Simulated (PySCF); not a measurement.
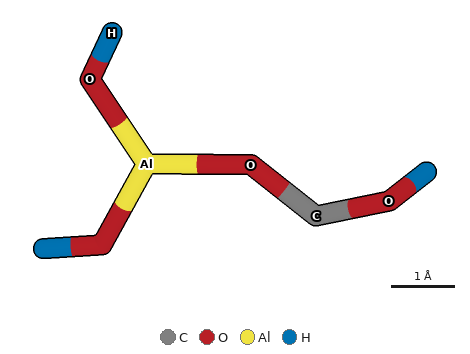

Fig. 1: The structure (stick view, seen at a tilt). Sticks mark near contacts. Bond lengths as drawn: Al–O 1.69 to 1.71 Å, C–O 1.33 Å and H–O 0.96 to 0.97 Å.

**EPR calculation of CH$_{3}$AlO$_{4}$**

System: CH$_{3}$AlO$_{4}$, multiplicity 3, SMILES O[C][O][Al]([OH])[OH].
Method: UKS BHandHLYP, IGLO-III on Al C O, pcH-1 on H, non-relativistic, mean-field spin-orbit, GIAO (PySCF 2.14.0).

**The input**
```
{"job": {"kind": "epr", "xc": "BHandHLYP"}, "charge": 0, "multiplicity": 3}
C     -0.775068    -1.711973     0.036731
O     -1.883575    -2.310224     0.475738
O     -0.506641    -0.427996     0.254602
Al     0.582545     0.774331    -0.278624
O      0.367444     2.355100     0.281408
O      1.856098     0.370465    -1.310258
H     -1.729561    -2.718589     1.343864
H     -0.349704     2.640772     0.848615
H      2.482678     1.004917    -1.660646
```

The first line tells a small driver script what to run in PySCF; the rest is the geometry in Å.

Machine: 1 CPU thread, shared host.

Command:
```bash
OMP_NUM_THREADS=1 python <driver script> task.json out
```

**What the program printed**
```
UKS, coarse grid
  cycle   1  E = -582.74686423  |g| = 9.67e-01
  cycle   2  E = -580.09065550  |g| = 2.22e+00
  cycle   3  E = -583.01263810  |g| = 4.63e-01
  cycle   4  E = -583.23125461  |g| = 2.37e-01
  cycle   5  E = -583.25544801  |g| = 1.22e-01
  cycle   6  E = -583.26052260  |g| = 7.65e-02
  cycle   7  E = -583.26426012  |g| = 2.80e-02
  cycle   8  E = -583.26488322  |g| = 5.82e-03
  cycle   9  E = -583.26490704  |g| = 2.98e-03
  cycle  10  E = -583.26491214  |g| = 1.04e-03
  cycle  11  E = -583.26491259  |g| = 3.03e-04
UKS, final grid
  cycle   1  E = -583.26489398  |g| = 1.94e-04
  cycle   2  E = -583.26489400  |g| = 1.55e-04
  cycle   3  E = -583.26489401  |g| = 5.40e-05
  cycle   4  E = -583.26489401  |g| = 3.81e-05
  cycle   5  E = -583.26489402  |g| = 5.77e-06
E = -583.26489402 Eh   <S^2> = 2.0072 (exact 2.0000)
g shifts (ppm)      1          2          3
  rmc          -211       -211       -211
  gc             44          4         -6
  oz_so        -279        365        461
  total        -446        158        244
hyperfine (MHz)  atom isotope    a_iso     a_fc   dipolar eigenvalues
    0   13C     474.54     474.69    -72.06      2.78     69.27
    1   17O     -60.63     -60.66    -25.11      7.71     17.40
    2   17O     -36.12     -36.17    -15.05     -6.41     21.46
    3  27Al      -7.78      -7.76     -1.77     -0.58      2.35
    4   17O      -0.44      -0.44     -0.35     -0.13      0.48
    5   17O       0.88       0.88     -0.32      0.06      0.25
    6    1H      66.90      66.88    -10.96     -6.41     17.37
    7    1H      -0.12      -0.12     -1.11     -0.85      1.95
    8    1H      -0.42      -0.42     -0.86     -0.82      1.68
zero-field splitting (cm-1)  D = -0.4054  E = -0.1248  (spin-spin 0.5802, spin-orbit -0.1964)
```

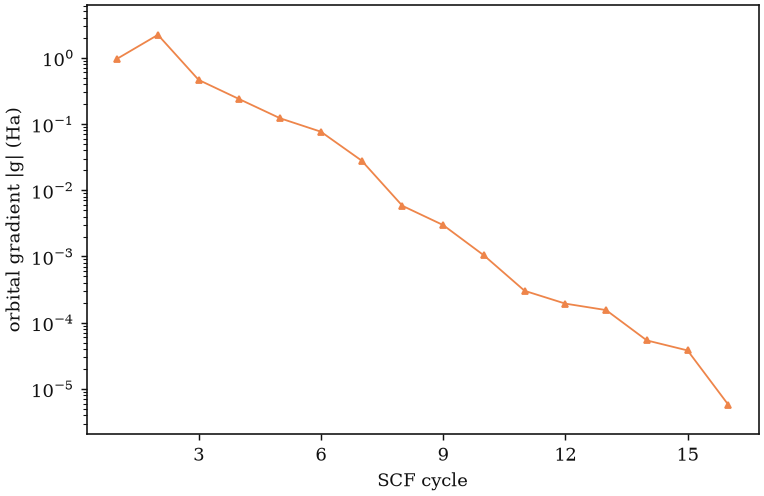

Fig. 2: Convergence of the self-consistent field: orbital gradient |g| against the SCF cycle. All cycles printed in the log are drawn one after another.

**Results in brief**

```csv
quantity,value
outcome,converged
total energy,−583.264894 hartree
⟨S²⟩,2.007
isotropic g,2.0023
wall time,61 s
peak memory,0.91 GiB
```

Hardware used: one thread of Arm Neoverse V2. The machine was shared with other jobs.
